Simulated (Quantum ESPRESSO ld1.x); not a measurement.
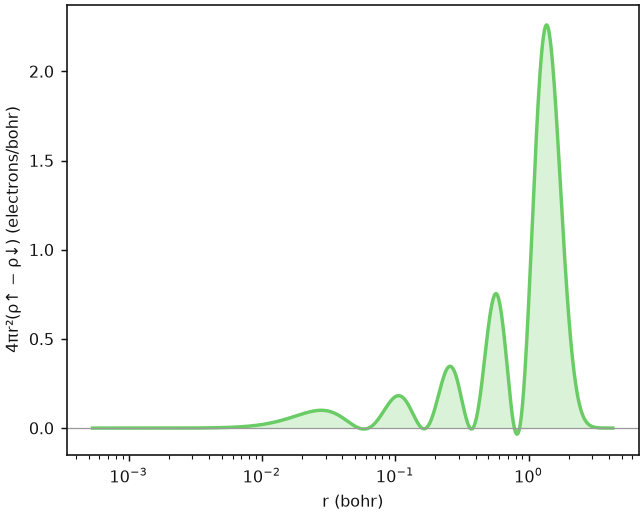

The plutonium ion Pu¹²⁺ in the configuration [Xe] 4f14 5d10 6s2 6p2 (high spin). Theory: scalar-relativistic Kohn-Sham, LDA (Slater exchange, VWN5 correlation), spin-polarised, spherical densities, point nucleus (computed with Quantum ESPRESSO ld1.x 7.5).

The plot shows the radial spin density.

Question: Describe it and give its main numbers.

Answer: The curve integrates to 2 unpaired electrons, held by 6p (+2). Its largest value, 2.26 electrons/bohr, lies near r = 1.4 bohr. Regions of the opposite sign are negligible.

Timing: the calculation behind this took 1.1 s of wall time on one thread of Intel Xeon at 2.6 GHz. The host was shared with other jobs.
